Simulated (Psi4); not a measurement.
**CH4ClGeO (SMILES [CH3][Ge]([OH])[Cl]), step by step**

We compute a series of 8 runs (UHF/def2-SVP) of CH4ClGeO. 

The results are computed with Psi4 1.11.

**1. Starting point**

The species is CH4ClGeO (8 atoms), meant as a doublet with charge 0. SMILES: `[CH3][Ge]([OH])[Cl]`. Geometry: relaxed at PBE0-D4/def2-TZVP. This is one conformer, not always the lowest.

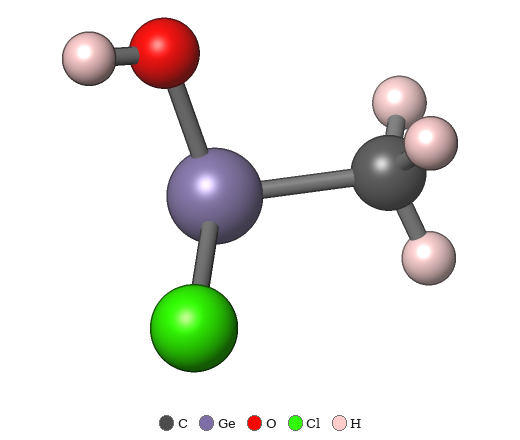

Viewed from a chosen angle; carbon dark grey, germanium purple, oxygen red, chlorine green, hydrogen pink.

**2. A single-point energy at UHF/def2-SVP (density fitting) (run 1)**

ch4clgeo.py

```python
import psi4

psi4.set_memory(1600000000)
psi4.set_num_threads(1)
psi4.core.set_output_file('run.log', False)

mol = psi4.geometry("""
0 2
C
Ge 1 1.958491
O 2 1.779622 1 104.76059
Cl 2 2.18426 3 106.92189 1 115.56571
H 1 1.089691 2 109.18388 3 -62.43092
H 1 1.091562 5 110.03044 2 -117.36541
H 1 1.088647 5 110.24031 6 -121.80775
H 3 0.961049 2 113.17139 1 -160.4348
units angstrom
symmetry c1
""")

psi4.set_options({
    'reference': 'uhf',
})

energy_value, wavefunction = psi4.energy("hf/def2-SVP", molecule=mol, return_wfn=True)
print('E =', round(energy_value, 9))
```

The run is started by

```
$ python ch4clgeo.py
```

run.log, shortened:

```text
[...]
  Running in c1 symmetry.
[...]
  Nuclear repulsion =  363.285780138025075
[...]
  Multiplicity = 2
[...]
  Nalpha       = 34
  Nbeta        = 33
[...]
    Number of basis functions: 98
[...]
   @DF-UHF iter   1: -2648.47154063908692   -3.72086e+00   2.09798e-02 DIIS/ADIIS
[...]
   @DF-UHF iter  11: -2649.47878335547148   -2.50438e-08   4.41536e-07 DIIS
[...]
   @S^2 Observed:                7.567193489E-01
[...]
    Orbital Energies [Eh]
    ---------------------
    Alpha Occupied:
       1A   -405.242390     2A   -104.772941     3A    -52.167614
       4A    -46.269655     5A    -46.268083     6A    -46.267117
       7A    -20.558064     8A    -11.246737     9A    -10.535969
      10A     -8.011874    11A     -8.007981    12A     -8.007623
      13A     -7.229700    14A     -5.209568    15A     -5.205646
      16A     -5.202817    17A     -1.684937    18A     -1.681422
      19A     -1.678407    20A     -1.676597    21A     -1.675419
      22A     -1.308445    23A     -1.072843    24A     -0.959072
      25A     -0.725505    26A     -0.630279    27A     -0.588312
      28A     -0.579402    29A     -0.542371    30A     -0.524743
      31A     -0.489111    32A     -0.457241    33A     -0.446886
      34A     -0.341055
[...]
  @DF-UHF Final Energy: -2649.47878335547148
   => Energetics <=
    Nuclear Repulsion Energy =            363.2857801380250748
    One-Electron Energy =               -4411.5862755802372703
    Two-Electron Energy =                1398.8217120867407175
    Total Energy =                      -2649.4787833554714780
  UHF NO Occupations:
  HONO-2 :   32  A 1.9992446
  HONO-1 :   33  A 1.9980986
[...]
 Multipole Moments:
 ------------------------------------------------------------------------------------
     Multipole            Electronic (a.u.)      Nuclear  (a.u.)        Total (a.u.)
 ------------------------------------------------------------------------------------
 L = 1.  Multiply by 2.5417464519 to convert [e a0] to [Debye]
 Dipole X            :          2.2454292           -1.6435446            0.6018846
 Dipole Y            :          2.6635557           -2.5595423            0.1040133
 Dipole Z            :          5.5722390           -5.7336452           -0.1614062
 Magnitude           :                                                    0.6317720
[...]
```

On the terminal:

```text
E = -2649.478783355
```

It took 10 s on 1 thread of Intel Xeon at 2.50GHz (Skylake/Cascade Lake), shared host; peak memory 0.24 GiB.

**3. The distorted shape: a single-point energy at UHF/def2-SVP (density fitting) (run 2)**

ch4clgeo.xyz

```xyz
8
CH4ClGeO
C     -0.044685     1.331236    -0.111130
Ge    -0.776185    -0.457364     0.207470
O      0.599915    -1.408464     0.814770
Cl    -1.361785    -1.335964    -1.704630
H      0.304815     1.748536     0.832870
H      0.792215     1.218736    -0.802830
H     -0.694800     1.876200    -0.480900
H      0.469915    -2.357064     0.731870
```

run.py

```python
import psi4

psi4.set_memory(1600000000)
psi4.set_num_threads(1)
psi4.set_output_file('run.log', False)

with open('ch4clgeo.xyz') as f:
    atoms = ''.join(f.readlines()[2:])
molecule = psi4.geometry('0 2\n' + atoms + 'symmetry c1')

psi4.set_options(dict(reference='uhf'))

psi4.set_options({'reference': 'uhf', 'stability_analysis': 'follow', 'max_attempts': 5})
psi4.energy("scf/def2-SVP")
psi4.set_options({'stability_analysis': 'none', 'guess': 'read', 'guess_mix': False})

e_tot, wfn = psi4.energy("scf/def2-SVP", return_wfn=True)
print(f'total energy {e_tot:.8f} hartree = {e_tot * 27.211386:.5f} eV')
for k, v in sorted(psi4.core.scalar_variables().items()):
    print(f'{k:45s} {v:18.10f}')
```

The run is started by

```
$ python run.py
```

run.log, shortened:

```text
[...]
  Running in c1 symmetry.
[...]
  Nuclear repulsion =  364.226951126237907
[...]
  Multiplicity = 2
[...]
  Nalpha       = 34
  Nbeta        = 33
[...]
    Number of basis functions: 98
[...]
   @DF-UHF iter   1: -2648.45116172162125   -3.63676e+00   2.09558e-02 DIIS/ADIIS
[...]
   @DF-UHF iter   1: -2649.45374718301036   -5.80712e-10   1.30192e-07 DIIS
[...]
   @S^2 Observed:                7.567562776E-01
[...]
    Orbital Energies [Eh]
    ---------------------
    Alpha Occupied:
       1A   -405.241939     2A   -104.772837     3A    -52.167189
       4A    -46.269232     5A    -46.267663     6A    -46.266689
       7A    -20.557678     8A    -11.230391     9A    -10.535871
      10A     -8.011766    11A     -8.007886    12A     -8.007529
      13A     -7.229239    14A     -5.209105    15A     -5.205190
      16A     -5.202370    17A     -1.684472    18A     -1.680975
      19A     -1.677919    20A     -1.676158    21A     -1.674938
      22A     -1.308001    23A     -1.072963    24A     -0.981895
      25A     -0.728920    26A     -0.631529    27A     -0.609625
      28A     -0.586622    29A     -0.542960    30A     -0.526237
      31A     -0.489281    32A     -0.457139    33A     -0.446708
      34A     -0.340553
[...]
  @DF-UHF Final Energy: -2649.45374718301036
   => Energetics <=
    Nuclear Repulsion Energy =            364.2269511262379069
    One-Electron Energy =               -4413.3505934382801570
    Two-Electron Energy =                1399.6698951290320565
    Total Energy =                      -2649.4537471830099093
  UHF NO Occupations:
  HONO-2 :   32  A 1.9992448
  HONO-1 :   33  A 1.9980672
[...]
 Multipole Moments:
 ------------------------------------------------------------------------------------
     Multipole            Electronic (a.u.)      Nuclear  (a.u.)        Total (a.u.)
 ------------------------------------------------------------------------------------
 L = 1.  Multiply by 2.5417464519 to convert [e a0] to [Debye]
 Dipole X            :         -5.1109131            4.9349258           -0.1759873
 Dipole Y            :         -3.5616125            3.9125024            0.3508900
 Dipole Z            :          2.1158400           -1.6144894            0.5013506
 Magnitude           :                                                    0.6367478
[...]
```

On the terminal:

```text
total energy -2649.45374718 hartree = -72095.30860 eV
CURRENT ENERGY                                  -2649.4537471830
CURRENT REFERENCE ENERGY                        -2649.4537471830
DD SOLVATION ENERGY                                 0.0000000000
HF KINETIC ENERGY                                2649.2251579046
HF POTENTIAL ENERGY                             -5298.6789050876
HF TOTAL ENERGY                                 -2649.4537471830
HF VIRIAL RATIO                                     2.0000862853
NUCLEAR REPULSION ENERGY                          364.2269511262
ONE-ELECTRON ENERGY                             -4413.3505934383
PCM POLARIZATION ENERGY                             0.0000000000
PE ENERGY                                           0.0000000000
SCF ITERATION ENERGY                            -2649.4537471830
SCF ITERATIONS                                      1.0000000000
SCF TOTAL ENERGY                                -2649.4537471830
TWO-ELECTRON ENERGY                              1399.6698951290
```

Run time: 21 s. Hardware: 1 thread of Intel Xeon at 2.50GHz (Skylake/Cascade Lake), shared host; peak memory 0.27 GiB.

**4. The distorted shape: a single-point energy at UHF/def2-SVP (density fitting) (run 3)**

input.inp

```
memory 1.6 GB

molecule mol {
  0 2
  C      0.34901163     2.15232436     0.03653219
  Ge    -1.03332303    -1.22763979     0.63859893
  O      1.56712909    -3.02495831     1.78622960
  Cl    -2.13994665    -2.88795316    -2.97474639
  H      1.00947091     2.94090707     1.82043365
  H      1.93052342     1.93973017    -1.27059137
  H     -1.31298171     3.54550416    -0.90876929
  H      1.32146469    -4.81755251     1.62957131
  units bohr
  symmetry c1
}

set basis def2-SVP
set reference uhf

set reference uhf
set stability_analysis follow
set max_attempts 5
energy("scf")
set stability_analysis none
set guess read
set guess_mix false

e = energy("scf")
print_variables()
```

The run is started by

```
$ psi4 -i input.inp -o input.out -n 1
```

input.out, shortened:

```text
[...]
  Running in c1 symmetry.
[...]
  Nuclear repulsion =  362.494417784936331
[...]
  Multiplicity = 2
[...]
  Nalpha       = 34
  Nbeta        = 33
[...]
    Number of basis functions: 98
[...]
   @DF-UHF iter   1: -2648.45055555877889   -3.78433e+00   2.10067e-02 DIIS/ADIIS
[...]
   @DF-UHF iter   1: -2649.46530749159592   -1.01318e-09   1.81325e-07 DIIS
[...]
   @S^2 Observed:                7.567380569E-01
[...]
    Orbital Energies [Eh]
    ---------------------
    Alpha Occupied:
       1A   -405.243393     2A   -104.773287     3A    -52.168582
       4A    -46.270620     5A    -46.269046     6A    -46.268086
       7A    -20.558947     8A    -11.262850     9A    -10.536301
      10A     -8.012220    11A     -8.008308    12A     -8.007948
      13A     -7.230705    14A     -5.210577    15A     -5.206648
      16A     -5.203800    17A     -1.685935    18A     -1.682407
      19A     -1.679452    20A     -1.677571    21A     -1.676448
      22A     -1.309381    23A     -1.073032    24A     -0.945744
      25A     -0.724210    26A     -0.630578    27A     -0.590393
      28A     -0.556082    29A     -0.539697    30A     -0.518721
      31A     -0.488649    32A     -0.457563    33A     -0.447331
      34A     -0.342095
[...]
  @DF-UHF Final Energy: -2649.46530749159592
   => Energetics <=
    Nuclear Repulsion Energy =            362.4944177849363314
    One-Electron Energy =               -4409.9968719494354445
    Two-Electron Energy =                1398.0371466729029635
    Total Energy =                      -2649.4653074915959223
  UHF NO Occupations:
  HONO-2 :   32  A 1.9992416
  HONO-1 :   33  A 1.9981293
[...]
 Multipole Moments:
 ------------------------------------------------------------------------------------
     Multipole            Electronic (a.u.)      Nuclear  (a.u.)        Total (a.u.)
 ------------------------------------------------------------------------------------
 L = 1.  Multiply by 2.5417464519 to convert [e a0] to [Debye]
 Dipole X            :         -4.8666225            4.7091744           -0.1574481
 Dipole Y            :         -3.7956237            4.1017408            0.3061171
 Dipole Z            :          2.2601622           -1.7428910            0.5172712
 Magnitude           :                                                    0.6213430
[...]
```

It took 21 s on 1 thread of Intel Xeon at 2.50GHz (Skylake/Cascade Lake), shared host; peak memory 0.27 GiB.

Runs 4 to 7 aren't shown in full; the table further down has their settings and results.

**5. The distorted shape: the energy at UHF/def2-SVP (density fitting) (run 8)**

ch4clgeo.xyz

```xyz
8
CH4ClGeO
C      1.599570    -0.047075     0.824083
Ge     0.868070    -1.835675     1.142683
O      2.244170    -2.786775     1.749983
Cl     0.282470    -2.714275    -0.769417
H      1.949070     0.370225     1.768083
H      2.436470    -0.159575     0.132383
H     -0.694800     1.876200    -0.480900
H      2.114170    -3.735375     1.667083
```

job.py

```python
import psi4

psi4.set_memory(1600000000)
psi4.set_num_threads(1)
psi4.core.set_output_file('psi4.out', False)

with open('ch4clgeo.xyz') as f:
    atoms = ''.join(f.readlines()[2:])
m = psi4.geometry('0 2\n' + atoms + 'symmetry c1')

psi4.set_options({
    'basis': 'def2-SVP',
    'reference': 'uhf',
})

psi4.set_options({'reference': 'uhf', 'stability_analysis': 'follow', 'max_attempts': 5})
psi4.energy("scf")
psi4.set_options({'stability_analysis': 'none', 'guess': 'read', 'guess_mix': False})

e = psi4.energy("scf")
print('E =', round(e, 9))
for k, v in sorted(psi4.core.scalar_variables().items()):
    print(f'{k:45s} {v:18.10f}')
```

The run is started by

```
$ python job.py
```

psi4.out, shortened:

```text
[...]
  Running in c1 symmetry.
[...]
  Nuclear repulsion =  357.246191326704775
[...]
  Multiplicity = 2
[...]
  Nalpha       = 34
  Nbeta        = 33
[...]
    Number of basis functions: 98
[...]
   @DF-UHF iter   1: -2647.79496939586716   -3.46881e+00   2.17048e-02 ADIIS/DIIS
[...]
   @DF-UHF iter   1: -2649.33464635271275   -1.23646e-09   1.90030e-07 DIIS
[...]
   @S^2 Observed:                1.760430316E+00
[...]
    Orbital Energies [Eh]
    ---------------------
    Alpha Occupied:
       1A   -405.248213     2A   -104.774306     3A    -52.173527
       4A    -46.275501     5A    -46.274027     6A    -46.272927
       7A    -20.564816     8A    -11.281659     9A    -10.537355
      10A     -8.013142    11A     -8.009369    12A     -8.008990
      13A     -7.235669    14A     -5.215588    15A     -5.211957
      16A     -5.208272    17A     -1.690746    18A     -1.687502
      19A     -1.685076    20A     -1.682354    21A     -1.681708
      22A     -1.316248    23A     -1.074014    24A     -0.965979
      25A     -0.731012    26A     -0.635451    27A     -0.605631
      28A     -0.555236    29A     -0.538843    30A     -0.500926
      31A     -0.460530    32A     -0.452925    33A     -0.449720
      34A     -0.348429
[...]
  @DF-UHF Final Energy: -2649.33464635271275
   => Energetics <=
    Nuclear Repulsion Energy =            357.2461913267047748
    One-Electron Energy =               -4399.1406571243496728
    Two-Electron Energy =                1392.5598194449319180
    Total Energy =                      -2649.3346463527132073
  UHF NO Occupations:
  HONO-2 :   32  A 1.9949897
  HONO-1 :   33  A 1.0946837
[...]
 Multipole Moments:
 ------------------------------------------------------------------------------------
     Multipole            Electronic (a.u.)      Nuclear  (a.u.)        Total (a.u.)
 ------------------------------------------------------------------------------------
 L = 1.  Multiply by 2.5417464519 to convert [e a0] to [Debye]
 Dipole X            :         -3.3061048            3.3166389            0.0105341
 Dipole Y            :         -5.1287527            5.2690454            0.1402927
 Dipole Z            :          3.1415410           -2.5349323            0.6066086
 Magnitude           :                                                    0.6227094
[...]
```

The script printed:

```text
E = -2649.334646353
CURRENT ENERGY                                  -2649.3346463527
CURRENT REFERENCE ENERGY                        -2649.3346463527
DD SOLVATION ENERGY                                 0.0000000000
HF KINETIC ENERGY                                2648.8613854645
HF POTENTIAL ENERGY                             -5298.1960318172
HF TOTAL ENERGY                                 -2649.3346463527
HF VIRIAL RATIO                                     2.0001786658
NUCLEAR REPULSION ENERGY                          357.2461913267
ONE-ELECTRON ENERGY                             -4399.1406571243
PCM POLARIZATION ENERGY                             0.0000000000
PE ENERGY                                           0.0000000000
SCF ITERATION ENERGY                            -2649.3346463527
SCF ITERATIONS                                      1.0000000000
SCF TOTAL ENERGY                                -2649.3346463527
TWO-ELECTRON ENERGY                              1392.5598194449
```

Wall time 26 s (1 thread of Intel Xeon at 2.50GHz (Skylake/Cascade Lake), shared host); peak memory 0.27 GiB.

**6. The series**

```
run                start       partner   energy (Eh)  dipole moment (D)  HOMO energy (eV)  LUMO energy (eV)  wall time
  1                    –          base  -2649.478783               1.61             -9.28              0.79       10 s
  2  stable UHF solution  C1–H7 0.93 Å  -2649.453747               1.62             -9.27              0.79       21 s
  3  stable UHF solution  C1–H7 1.25 Å  -2649.465307               1.58             -9.31              0.78       21 s
  4  stable UHF solution  C1–H7 1.42 Å  -2649.437233               1.55             -9.35              0.77       25 s
  5  stable UHF solution  C1–H7 1.63 Å  -2649.394145               1.53             -9.42              0.74       20 s
  6  stable UHF solution  C1–H7 1.96 Å  -2649.350338               1.57             -9.39              0.65       29 s
  7  stable UHF solution  C1–H7 2.40 Å  -2649.338974               1.59             -9.49              0.78       30 s
  8  stable UHF solution  C1–H7 3.27 Å  -2649.334646               1.58             -9.48              0.80       26 s
```

**7. What came out**

```
                                                         quantity           value
                             distorted shape, run 8: total energy  -2649.33465 Eh
                            distorted shape, run 8: dipole moment          1.58 D
       distorted shape, run 8: HOMO energy (highest over α and β)        -9.48 eV
        distorted shape, run 8: LUMO energy (lowest over α and β)         0.80 eV
                                     distorted shape, run 8: ⟨S²⟩           1.760
energy change with the C1–H7 bond stretched from 1.089 to 2.395 Å        3.804 eV
energy change with the C1–H7 bond shortened from 1.089 to 0.925 Å        0.681 eV
energy change with the C1–H7 bond stretched from 1.089 to 1.633 Å        2.303 eV
energy change with the C1–H7 bond stretched from 1.089 to 1.415 Å        1.131 eV
energy change with the C1–H7 bond stretched from 1.089 to 3.266 Å        3.922 eV
energy change with the C1–H7 bond stretched from 1.089 to 1.960 Å        3.495 eV
energy change with the C1–H7 bond stretched from 1.089 to 1.252 Å        0.367 eV
```

In words: With the C1–H7 bond stretched from 1.089 to 2.395 Å the energy rises by 3.80 eV (88 kcal/mol). The first shape isn't relaxed at this level, so the change isn't measured from a minimum. With the C1–H7 bond shortened from 1.089 to 0.925 Å the energy rises by 0.68 eV (15.7 kcal/mol). With the C1–H7 bond stretched from 1.089 to 1.633 Å the energy rises by 2.30 eV (222 kJ/mol). With the C1–H7 bond stretched from 1.089 to 1.415 Å the energy rises by 1.13 eV (26 kcal/mol). With the C1–H7 bond stretched from 1.089 to 3.266 Å the energy rises by 3.92 eV (90 kcal/mol). With the C1–H7 bond stretched from 1.089 to 1.960 Å the energy rises by 3.50 eV (81 kcal/mol). The lowest energy is that of run 1; the highest lies 3.922 eV above it. Spin contamination of the reference: run 8 ⟨S²⟩ = 1.76, run 7 ⟨S²⟩ = 1.66, run 6 ⟨S²⟩ = 1.35. Where it is this large, the reference is a mixture of spin states, and values that rest on it are in doubt. All runs together took 3 min, the longest 30 s.
